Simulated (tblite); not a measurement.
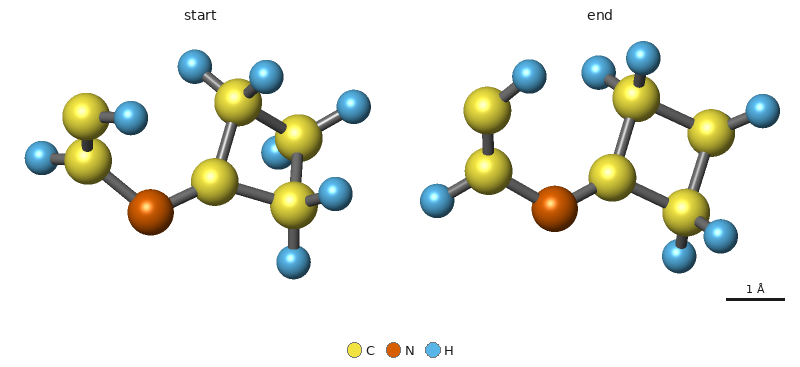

The structure of C6H8N (multiplicity 2) before (left) and after (right) a relaxation, at one scale.

A ball-and-stick model, seen at a tilt.

Theory: tblite 0.8.0, GFN2-xTB geometry optimisation, gas phase. 

Summarise the run.

Answer. The energy falls by 18.9 kcal/mol in 83 geometry steps. An H atom moves most after the best rigid fit: 1.06 Å. By element the largest moves are H 1.06 Å, C 0.36 Å, N 0.09 Å. Among the contacts that change: C–N 1.303 → 1.251 Å, C–H 1.114 → 1.089 Å, C–C 1.323 → 1.300 Å, C–C 1.480 → 1.502 Å. Bond angles that change, for instance: C–C–H 122.0° → 135.5°, C–N–C 115.7° → 125.9°, N–C–H 121.6° → 111.5°. Among other motions, torsion angles change about C–N by about 30°. Cost: 0.33 s on 1 thread of Arm Neoverse V2 (shared host).
